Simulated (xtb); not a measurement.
## CClF₂NSn: frequency calculation (part 1 of 2)

- system: CClF₂NSn, SMILES N#[C][Sn]([F])([F])[Cl]
- method: GFN2-xTB (xtb 6.7.1)

The geometry was optimised with GFN2-xTB.

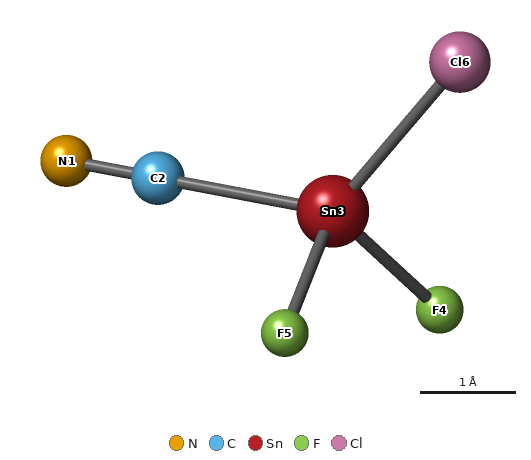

**Figure 1.** The input geometry (ball-and-stick view, seen at a tilt; atoms are numbered from 1 in the order of the input). Sticks mark near contacts.

### The input (start.xyz)
```
6
CClF2NSn
N      1.62552    -1.92973     1.18497
C      0.95962    -1.13128     0.72500
Sn    -0.31186     0.39313    -0.15484
F     -1.74424    -0.62185    -1.05410
F      0.77074     1.14762    -1.62090
Cl    -1.29979     2.14210     0.91985
```

### File input.inp
```
$hess
   sccacc=1
$end
```

Hardware: 1 thread of Intel Xeon @ 2.70GHz, 189 GiB of memory available, shared host.

Launched with:
```bash
xtb --gfn 2 -c 0 -I input.inp --hess --parallel 1 -- start.xyz > out.txt
```

### Output
```
* xtb version 6.7.1
   ID    Z sym.   atoms
    1    7 N      1
    2    6 C      2
    3   50 Sn     3
    4    9 F      4, 5
    5   17 Cl     6

           -------------------------------------------------
          |                Calculation Setup                |
           -------------------------------------------------

          program call               : xtb --gfn 2 -c 0 -I input.inp --hess --parallel 1 -- start.xyz
          coordinate file            : start.xyz
          omp threads                :                     1

           -------------------------------------------------
          |                 G F N 2 - x T B                 |
           -------------------------------------------------

      * Hamiltonian:
        H0-scaling (s, p, d)           1.850000    2.230000    2.230000
        zeta-weighting                 0.500000
      * Dispersion:
        s8                             2.700000
        a1                             0.520000
        a2                             5.000000
        s9                             5.000000
      * Repulsion:
        kExp                           1.500000    1.000000
        rExp                           1.000000
      * Coulomb:
        alpha                          2.000000
        third order                    shell-resolved
        anisotropic                    true
        a3                             3.000000
        a5                             4.000000
        cn-shift                       1.200000
        cn-exp                         4.000000
        max-rad                        5.000000

          ...................................................
          :                      SETUP                      :
          :.................................................:
          :  # basis functions                  36          :
          :  # atomic orbitals                  34          :
          :  # shells                           14          :
          :  # electrons                        34          :
          :  max. iterations                   250          :
          :  Hamiltonian                  GFN2-xTB          :
          :  restarted?                      false          :
          :  GBSA solvation                  false          :
          :  PC potential                    false          :
          :  electronic temp.          300.0000000     K    :
          :  accuracy                    1.0000000          :
          :  -> integral cutoff          0.2500000E+02      :
          :  -> integral neglect         0.1000000E-07      :
          :  -> SCF convergence          0.1000000E-05 Eh   :
          :  -> wf. convergence          0.1000000E-03 e    :
          :  Broyden damping             0.4000000          :
          :  net charge                          0          :
          :  unpaired electrons                  0          :
          ...................................................

 iter      E             dE          RMSdq      gap      omega  full diag
   1    -17.3563682 -0.173564E+02  0.238E+01    2.12       0.0  T
   2    -16.8879441  0.468424E+00  0.237E+01    4.59       1.0  T
   3    -21.1326861 -0.424474E+01  0.648E+00    3.46       1.0  T
   4    -21.2917311 -0.159045E+00  0.363E+00    3.23       1.0  T
   5    -21.2971118 -0.538066E-02  0.230E+00    3.05       1.0  T
   6    -21.2836054  0.135064E-01  0.207E+00    2.93       1.0  T
   7    -21.3058209 -0.222155E-01  0.608E-01    3.04       1.0  T
   8    -21.3072636 -0.144269E-02  0.335E-01    3.05       1.0  T
   9    -21.3074170 -0.153419E-03  0.963E-02    3.05       1.0  T
  10    -21.3074149  0.207941E-05  0.102E-01    3.05       1.0  T
  11    -21.3074208 -0.585662E-05  0.577E-02    3.05       1.0  T
  12    -21.3074288 -0.804360E-05  0.724E-02    3.05       1.0  T
  13    -21.3074414 -0.125387E-04  0.141E-02    3.05       2.9  T
  14    -21.3074395  0.190817E-05  0.299E-02    3.05       1.4  T
  15    -21.3074412 -0.169409E-05  0.110E-02    3.05       3.7  T
  16    -21.3074414 -0.265564E-06  0.275E-03    3.05      14.8  T
  17    -21.3074414  0.558772E-08  0.279E-03    3.05      14.6  T
  18    -21.3074415 -0.219089E-07  0.819E-04    3.05      49.8  T
  19    -21.3074415 -0.128971E-08  0.362E-04    3.05     112.9  T

   *** convergence criteria satisfied after 19 iterations ***

         #    Occupation            Energy/Eh            Energy/eV
      -------------------------------------------------------------
         1        2.0000           -1.0983873             -29.8886
       ...           ...                  ...                  ...
        11        2.0000           -0.5122305             -13.9385
        12        2.0000           -0.5071113             -13.7992
        13        2.0000           -0.5047714             -13.7355
        14        2.0000           -0.5019228             -13.6580
        15        2.0000           -0.4922270             -13.3942
        16        2.0000           -0.4907588             -13.3542
        17        2.0000           -0.4863419             -13.2340 (HOMO)
        18                         -0.3741323             -10.1807 (LUMO)
        19                         -0.3037074              -8.2643
        20                         -0.3023345              -8.2269
        21                         -0.1374392              -3.7399
        22                         -0.1361513              -3.7049
       ...                                ...                  ...
        34                          0.9344158              25.4267
      -------------------------------------------------------------
                  HL-Gap            0.1122096 Eh            3.0534 eV
             Fermi-level           -0.4302371 Eh          -11.7073 eV

 SCC (total)                   0 d,  0 h,  0 min,  0.065 sec
 SCC setup                      ...        0 min,  0.000 sec (  0.219%)
 Dispersion                     ...        0 min,  0.000 sec (  0.064%)
 classical contributions        ...        0 min,  0.000 sec (  0.031%)
 integral evaluation            ...        0 min,  0.002 sec (  2.762%)
 iterations                     ...        0 min,  0.053 sec ( 81.722%)
 molecular gradient             ...        0 min,  0.010 sec ( 14.860%)
 printout                       ...        0 min,  0.000 sec (  0.313%)

         :::::::::::::::::::::::::::::::::::::::::::::::::::::
         ::                     SUMMARY                     ::
         :::::::::::::::::::::::::::::::::::::::::::::::::::::
         :: total energy             -21.191655609413 Eh    ::
         :: gradient norm              0.000109401572 Eh/a0 ::
         :: HOMO-LUMO gap              3.053379093668 eV    ::
         ::.................................................::
         :: SCC energy               -21.307435896385 Eh    ::
         :: -> isotropic ES            0.010321308355 Eh    ::
         :: -> anisotropic ES         -0.000246025088 Eh    ::
         :: -> anisotropic XC          0.012400767978 Eh    ::
         :: -> dispersion             -0.004559156203 Eh    ::
         :: repulsion energy           0.115780286972 Eh    ::
         :: add. restraining           0.000000000000 Eh    ::
         :: total charge               0.000000000000 e     ::
         :::::::::::::::::::::::::::::::::::::::::::::::::::::

           -------------------------------------------------
          |                Numerical Hessian                |
           -------------------------------------------------
step length          :   0.00500
SCC accuracy         :   1.00000
Hessian scale factor :   1.00000
frozen atoms in %    :   0.00000    0
RMS gradient         :   0.00011
estimated CPU  time      0.01 min

writing file <hessian>.

 projected vibrational frequencies (cm⁻¹)
eigval :       -0.00    -0.00    -0.00    -0.00     0.00     0.00
eigval :       52.79    71.63    94.51   102.19   110.19   246.83
eigval :      265.30   268.99   363.60   395.08   409.36  2344.38
           -------------------------------------------------
          |                Property Printout                |
           -------------------------------------------------

    * Orbital Energies and Occupations

         #    Occupation            Energy/Eh            Energy/eV
      -------------------------------------------------------------
         1        2.0000           -1.0983874             -29.8886
       ...           ...                  ...                  ...
         5        2.0000           -0.7170581             -19.5121
         6        2.0000           -0.5715109             -15.5516
         7        2.0000           -0.5623565             -15.3025
         8        2.0000           -0.5621063             -15.2957
         9        2.0000           -0.5212680             -14.1844
        10        2.0000           -0.5205884             -14.1659
        11        2.0000           -0.5122304             -13.9385
        12        2.0000           -0.5071112             -13.7992
        13        2.0000           -0.5047714             -13.7355
        14        2.0000           -0.5019228             -13.6580
        15        2.0000           -0.4922273             -13.3942
        16        2.0000           -0.4907591             -13.3542
        17        2.0000           -0.4863416             -13.2340 (HOMO)
        18                         -0.3741319             -10.1806 (LUMO)
        19                         -0.3037065              -8.2643
        20                         -0.3023337              -8.2269
        21                         -0.1374375              -3.7399
        22                         -0.1361497              -3.7048
        23                         -0.1051981              -2.8626
        24                         -0.0876140              -2.3841
        25                         -0.0705876              -1.9208
        26                         -0.0355098              -0.9663
        27                         -0.0353219              -0.9612
        28                         -0.0292822              -0.7968
       ...                                ...                  ...
        34                          0.9344165              25.4268
      -------------------------------------------------------------
                  HL-Gap            0.1122097 Eh            3.0534 eV
             Fermi-level           -0.4302367 Eh          -11.7073 eV
```
